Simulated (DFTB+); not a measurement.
Run report: CH₅FOSiZn, geometry relaxation (part 1 of 4)

- system: CH₅FOSiZn
- method: GFN1-xTB, R-SCC, dispersion built in (DFTB+ 25.1)

The geometry comes from this level: GFN2-xTB.

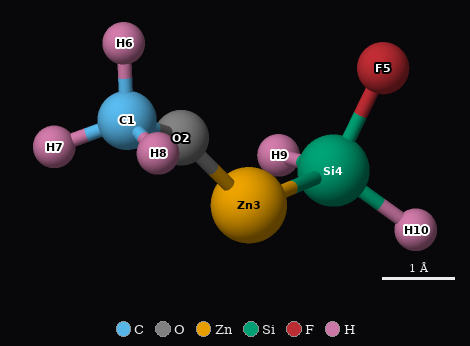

Fig. 1: The structure as given in the input (ball-and-stick view, seen at a tilt; atoms are numbered from 1 in the order of the input). Sticks mark near contacts.

**The input (dftb_in.hsd)**
```
Geometry = GenFormat {
  10 C
  C O Zn Si F H
     1  1     -0.327860     -2.481300      0.422210
     2  2     -0.107600     -1.140010      0.127160
     3  3      0.802110      0.242960     -0.404550
     4  4      0.356950      2.539650     -0.509020
     5  5     -0.488090      2.930690      0.810840
     6  6     -1.214420     -2.562500      1.062700
     7  6     -0.506590     -3.064360     -0.489930
     8  6      0.520760     -2.924920      0.956140
     9  6     -0.526240      3.006750     -1.577120
    10  6      1.490990      3.453050     -0.398440
}
Driver = GeometryOptimisation {
  Optimiser = Rational {}
  MaxSteps = 200
  Convergence = {
    GradElem = 0.001
  }
  AppendGeometries = Yes
}
Hamiltonian = xTB {
  Method = "GFN1-xTB"
  Charge = 0
  SCCTolerance = 1e-08
}
Analysis = {
  PrintForces = Yes
}
Options = {
  WriteResultsTag = Yes
}
InputVersion = 25.1
```

Launched with:
```bash
dftb+ > output.log
```

**What the program printed**
```
|  DFTB+ development version (commit: a23bfb2)

Reading input file 'dftb_in.hsd'
Parser version: 14

--------------------------------------------------------------------------------

Processed input in HSD format written to 'dftb_pin.hsd'

Starting initialization...
--------------------------------------------------------------------------------
OpenMP threads:              1
Chosen random seed:          10017293
Current stacksize:           unlimited
Mode:                        Geometry optimisation relaxation
Self consistent charges:     Yes
SCC-tolerance:                 0.100000E-07
Max. scc iterations:                    100
Shell resolved Hubbard:      Yes
Spin polarisation:           No
Nr. of up electrons:            14.000000
Nr. of down electrons:          14.000000
Periodic boundaries:         No
Electronic solver:           Relatively robust
Mixer:                       Broyden mixer
Mixing parameter:                  0.200000
Nr. of chrg. vec. in memory:            100
Max. SCC-cycles:                        100
Max. nr. of geometry steps:             200
tblite library version:      0.3.0
-> parametrization:          GFN1-xTB
-> repulsion:                Yes
-> dispersion:               Yes
-> halogen bonding:          Yes
-> electrostatics:           Yes
   -> isotropic:             Yes
   -> anisotropic:           No
   -> third-order:           Yes
Electronic temperature:              0.950045E-03 H      0.258520E-01 eV
Initial charges:             Set automatically (system chrg:   0.000E+00)
Included shells:             C:  s, p
                             O:  s, p
                            Zn:  s, p
                            Si:  s, p, d
                             F:  s, p
                             H:  s, s2
Extra options:
                             Mulliken analysis
                             Force calculation
Force type                   original

--------------------------------------------------------------------------------

***  Geometry step: 0

 iSCC Total electronic   Diff electronic      SCC error
    1   -0.17260061E+02    0.00000000E+00    0.14728530E+01
    2   -0.17386452E+02   -0.17260061E+02    0.10175043E+01
    3   -0.17183027E+02   -0.12639045E+00    0.93058006E+00
    4   -0.16105970E+02    0.20342482E+00    0.22184792E+01
    5   -0.17237945E+02    0.10770568E+01    0.92698662E+00
    6   -0.17384617E+02   -0.11319752E+01    0.60329734E+00
    7   -0.17465614E+02   -0.14667146E+00    0.23814266E+00
    8   -0.17466422E+02   -0.80997150E-01    0.23884063E+00
    9   -0.17469543E+02   -0.80827434E-03    0.20799276E+00
   10   -0.17476522E+02   -0.31207752E-02    0.11125927E+00
   11   -0.17477957E+02   -0.69784908E-02    0.74939966E-01
   12   -0.17478831E+02   -0.14350913E-02    0.35706142E-01
   13   -0.17478841E+02   -0.87423769E-03    0.33971265E-01
   14   -0.17479034E+02   -0.10423345E-04    0.13542333E-01
   15   -0.17479062E+02   -0.19245244E-03    0.68973687E-02
   16   -0.17479069E+02   -0.27972390E-04    0.37399477E-02
   17   -0.17479071E+02   -0.68640608E-05    0.95422036E-03
   18   -0.17479071E+02   -0.26691493E-05    0.31550068E-03
   19   -0.17479071E+02   -0.16870395E-06    0.45702289E-04
   20   -0.17479071E+02   -0.21052397E-07    0.25989059E-04
   21   -0.17479071E+02   -0.28377656E-09    0.26741846E-05
   22   -0.17479071E+02   -0.13646684E-09    0.22198609E-05
   23   -0.17479071E+02   -0.79936058E-12    0.15717920E-05
   24   -0.17479071E+02   -0.46185278E-12    0.14854465E-06
   25   -0.17479071E+02   -0.50803806E-12    0.71861512E-08

Total Energy:                      -17.3837906607 H         -473.0370 eV
Extrapolated to 0K:                -17.3837906607 H         -473.0370 eV
Total Mermin free energy:          -17.3837906607 H         -473.0370 eV
Force related energy:              -17.3837906607 H         -473.0370 eV

total energy  -1.7383791E+01 H       energy change -1.7383791E+01 H
gradient norm  2.5596277E-02 H/a0    max. gradient  1.4249389E-02 H/a0
step length    0.0000000E+00 a0      max. step      0.0000000E+00 a0

--------------------------------------------------------------------------------

***  Geometry step: 1

 iSCC Total electronic   Diff electronic      SCC error
    1   -0.17479660E+02    0.00000000E+00    0.70156722E-02
    2   -0.17479674E+02   -0.58894034E-03    0.44323053E-02
    3   -0.17479679E+02   -0.13489850E-04    0.10988124E-02
    4   -0.17479679E+02   -0.48903421E-05    0.50794290E-03
    5   -0.17479679E+02   -0.12087282E-06    0.83445672E-04
    6   -0.17479679E+02   -0.29147316E-07    0.48649214E-04
    7   -0.17479679E+02   -0.24315092E-08    0.15994947E-04
    8   -0.17479679E+02   -0.42817305E-09    0.79667699E-05
    9   -0.17479679E+02   -0.37058356E-10    0.24536788E-05
   10   -0.17479679E+02   -0.60857985E-11    0.95655098E-07
   11   -0.17479679E+02   -0.20961011E-12    0.40706968E-07
   12   -0.17479679E+02   -0.71054274E-14    0.12613177E-08

Total Energy:                      -17.3843287734 H         -473.0517 eV
Extrapolated to 0K:                -17.3843287734 H         -473.0517 eV
Total Mermin free energy:          -17.3843287734 H         -473.0517 eV
Force related energy:              -17.3843287734 H         -473.0517 eV

total energy  -1.7384329E+01 H       energy change -5.3811268E-04 H
gradient norm  1.7358040E-02 H/a0    max. gradient  1.0945953E-02 H/a0
step length    2.5596277E-02 a0      max. step      1.4249389E-02 a0

--------------------------------------------------------------------------------

***  Geometry step: 2

 iSCC Total electronic   Diff electronic      SCC error
    1   -0.17480549E+02    0.00000000E+00    0.14493688E-01
    2   -0.17480601E+02   -0.86968724E-03    0.89088930E-02
    3   -0.17480619E+02   -0.52235180E-04    0.17342451E-02
    4   -0.17480620E+02   -0.18558397E-04    0.96933750E-03
    5   -0.17480620E+02   -0.37006204E-06    0.13388821E-03
    6   -0.17480620E+02   -0.10108266E-06    0.92203695E-04
    7   -0.17480620E+02   -0.40053898E-08    0.25683418E-04
    8   -0.17480620E+02   -0.21896618E-08    0.10339843E-04
    9   -0.17480620E+02   -0.68496320E-10    0.41455328E-05
   10   -0.17480620E+02   -0.13898216E-10    0.38984754E-06
   11   -0.17480620E+02   -0.42987836E-12    0.16118718E-06
   12   -0.17480620E+02   -0.63948846E-13    0.35357297E-08

Total Energy:                      -17.3849082375 H         -473.0674 eV
Extrapolated to 0K:                -17.3849082375 H         -473.0674 eV
Total Mermin free energy:          -17.3849082375 H         -473.0674 eV
Force related energy:              -17.3849082375 H         -473.0674 eV

total energy  -1.7384908E+01 H       energy change -5.7946409E-04 H
gradient norm  1.2414465E-02 H/a0    max. gradient  5.1569331E-03 H/a0
step length    5.7424185E-02 a0      max. step      3.5774572E-02 a0

--------------------------------------------------------------------------------

***  Geometry step: 3

 iSCC Total electronic   Diff electronic      SCC error
    1   -0.17480495E+02    0.00000000E+00    0.46352683E-02
    2   -0.17480499E+02    0.12450077E-03    0.26027482E-02
    3   -0.17480500E+02   -0.39155748E-05    0.65864744E-03
    4   -0.17480500E+02   -0.88550360E-06    0.29354806E-03
    5   -0.17480500E+02   -0.23056707E-07    0.34656463E-04
    6   -0.17480500E+02   -0.97403046E-08    0.18616002E-04
    7   -0.17480500E+02   -0.36818193E-09    0.64220325E-05
    8   -0.17480500E+02   -0.54011906E-10    0.43770636E-05
    9   -0.17480500E+02   -0.72510886E-11    0.73219752E-06
   10   -0.17480500E+02   -0.71409545E-12    0.71419683E-07
   11   -0.17480500E+02   -0.31974423E-13    0.17917743E-07
   12   -0.17480500E+02    0.00000000E+00    0.27659774E-08

Total Energy:                      -17.3850814831 H         -473.0721 eV
Extrapolated to 0K:                -17.3850814831 H         -473.0721 eV
Total Mermin free energy:          -17.3850814831 H         -473.0721 eV
Force related energy:              -17.3850814831 H         -473.0721 eV

total energy  -1.7385081E+01 H       energy change -1.7324559E-04 H
gradient norm  1.1224585E-02 H/a0    max. gradient  5.4501508E-03 H/a0
step length    2.3972910E-02 a0      max. step      1.5165237E-02 a0

--------------------------------------------------------------------------------

***  Geometry step: 4

 iSCC Total electronic   Diff electronic      SCC error
    1   -0.17479675E+02    0.00000000E+00    0.94570006E-02
    2   -0.17479699E+02    0.82499253E-03    0.50090585E-02
    3   -0.17479702E+02   -0.23642188E-04    0.17363944E-02
    4   -0.17479703E+02   -0.35490659E-05    0.51316857E-03
    5   -0.17479703E+02   -0.16584206E-06    0.11828348E-03
    6   -0.17479703E+02   -0.24203398E-07    0.50253451E-04
    7   -0.17479703E+02   -0.25713689E-08    0.16174344E-04
    8   -0.17479703E+02   -0.52634164E-09    0.91247490E-05
    9   -0.17479703E+02   -0.40799364E-10    0.11064903E-05
   10   -0.17479703E+02   -0.40714099E-11    0.20893645E-06
   11   -0.17479703E+02   -0.13855583E-12    0.11012492E-06
   12   -0.17479703E+02   -0.35527137E-14    0.65343138E-08

Total Energy:                      -17.3853716171 H         -473.0800 eV
Extrapolated to 0K:                -17.3853716171 H         -473.0800 eV
Total Mermin free energy:          -17.3853716171 H         -473.0800 eV
Force related energy:              -17.3853716171 H         -473.0800 eV

total energy  -1.7385372E+01 H       energy change -2.9013401E-04 H
gradient norm  7.9681898E-03 H/a0    max. gradient  3.2303982E-03 H/a0
step length    5.9624911E-02 a0      max. step      3.2462813E-02 a0

--------------------------------------------------------------------------------

***  Geometry step: 5

 iSCC Total electronic   Diff electronic      SCC error
    1   -0.17479362E+02    0.00000000E+00    0.30366161E-02
    2   -0.17479365E+02    0.34080851E-03    0.15620310E-02
    3   -0.17479365E+02   -0.27474948E-05    0.54619980E-03
    4   -0.17479365E+02   -0.38082877E-06    0.16267592E-03
    5   -0.17479365E+02   -0.25014344E-07    0.26735256E-04
    6   -0.17479365E+02   -0.19564226E-08    0.99047954E-05
    7   -0.17479365E+02   -0.10789236E-09    0.63451616E-05
    8   -0.17479365E+02   -0.97024611E-11    0.67335590E-06
    9   -0.17479365E+02   -0.20996538E-11    0.20815856E-06
   10   -0.17479365E+02   -0.85265128E-13    0.27147294E-07
   11   -0.17479365E+02   -0.35527137E-14    0.64378485E-08

Total Energy:                      -17.3854612976 H         -473.0825 eV
Extrapolated to 0K:                -17.3854612976 H         -473.0825 eV
Total Mermin free energy:          -17.3854612976 H         -473.0825 eV
Force related energy:              -17.3854612976 H         -473.0825 eV

total energy  -1.7385461E+01 H       energy change -8.9680542E-05 H
gradient norm  7.7299004E-03 H/a0    max. gradient  3.5545355E-03 H/a0
step length    2.4864406E-02 a0      max. step      9.9434968E-03 a0

--------------------------------------------------------------------------------

***  Geometry step: 6

 iSCC Total electronic   Diff electronic      SCC error
    1   -0.17478900E+02    0.00000000E+00    0.44083486E-02
    2   -0.17478904E+02    0.46464563E-03    0.23094473E-02
    3   -0.17478905E+02   -0.37677436E-05    0.85559390E-03
    4   -0.17478905E+02   -0.54494506E-06    0.22042724E-03
    5   -0.17478905E+02   -0.44112166E-07    0.49981798E-04
    6   -0.17478905E+02   -0.58895395E-08    0.19915858E-04
    7   -0.17478905E+02   -0.41244874E-09    0.16254745E-04
    8   -0.17478905E+02   -0.30720315E-10    0.34009401E-05
    9   -0.17478905E+02   -0.41637804E-11    0.63375402E-06
   10   -0.17478905E+02   -0.23128166E-11    0.28886276E-07
   11   -0.17478905E+02   -0.56843419E-13    0.11016211E-07
   12   -0.17478905E+02    0.71054274E-14    0.44876922E-08

Total Energy:                      -17.3856076115 H         -473.0865 eV
Extrapolated to 0K:                -17.3856076115 H         -473.0865 eV
Total Mermin free energy:          -17.3856076115 H         -473.0865 eV
Force related energy:              -17.3856076115 H         -473.0865 eV

total energy  -1.7385608E+01 H       energy change -1.4631390E-04 H
gradient norm  7.9702134E-03 H/a0    max. gradient  3.6798724E-03 H/a0
step length    4.6355317E-02 a0      max. step      1.9843050E-02 a0

--------------------------------------------------------------------------------

***  Geometry step: 7

 iSCC Total electronic   Diff electronic      SCC error
    1   -0.17478647E+02    0.00000000E+00    0.28657537E-02
    2   -0.17478647E+02    0.25812179E-03    0.19179646E-02
    3   -0.17478647E+02   -0.44033531E-06    0.46966756E-03
    4   -0.17478647E+02   -0.12239261E-06    0.15159066E-03
    5   -0.17478647E+02   -0.17120954E-07    0.52519567E-04
    6   -0.17478647E+02   -0.37608849E-08    0.15660422E-04
    7   -0.17478647E+02   -0.82497564E-10    0.47374935E-05
    8   -0.17478647E+02   -0.39680259E-10    0.27589867E-05
    9   -0.17478647E+02   -0.22879476E-11    0.20646148E-06
   10   -0.17478647E+02   -0.87752028E-12    0.16989425E-07
   11   -0.17478647E+02   -0.14210855E-13    0.36040138E-08

Total Energy:                      -17.3857219384 H         -473.0896 eV
Extrapolated to 0K:                -17.3857219384 H         -473.0896 eV
Total Mermin free energy:          -17.3857219384 H         -473.0896 eV
Force related energy:              -17.3857219384 H         -473.0896 eV

total energy  -1.7385722E+01 H       energy change -1.1432682E-04 H
gradient norm  7.3156576E-03 H/a0    max. gradient  3.4074817E-03 H/a0
step length    4.1738647E-02 a0      max. step      2.0832298E-02 a0

--------------------------------------------------------------------------------

***  Geometry step: 8

 iSCC Total electronic   Diff electronic      SCC error
    1   -0.17478535E+02    0.00000000E+00    0.24927623E-02
    2   -0.17478536E+02    0.11253539E-03    0.19074163E-02
    3   -0.17478536E+02   -0.14752056E-05    0.11493023E-02
    4   -0.17478536E+02   -0.29152546E-06    0.23751203E-03
    5   -0.17478536E+02   -0.20796076E-07    0.52188663E-04
    6   -0.17478536E+02   -0.44981512E-08    0.16160901E-04
    7   -0.17478536E+02   -0.29961811E-09    0.70448563E-05
    8   -0.17478536E+02   -0.26766145E-10    0.30363156E-05
    9   -0.17478536E+02   -0.65050187E-11    0.19038616E-06
   10   -0.17478536E+02   -0.19326762E-11    0.93305659E-08

Total Energy:                      -17.3858098549 H         -473.0920 eV
Extrapolated to 0K:                -17.3858098549 H         -473.0920 eV
Total Mermin free energy:          -17.3858098549 H         -473.0920 eV
Force related energy:              -17.3858098549 H         -473.0920 eV

total energy  -1.7385810E+01 H       energy change -8.7916516E-05 H
gradient norm  6.0062745E-03 H/a0    max. gradient  2.3139704E-03 H/a0
step length    3.5681201E-02 a0      max. step      2.0650346E-02 a0
```

Timing: the DFTB+ run behind this (10 atoms in its input) took 0.85 s on one thread of Intel Xeon at 2.7 GHz. The host was shared with other jobs.
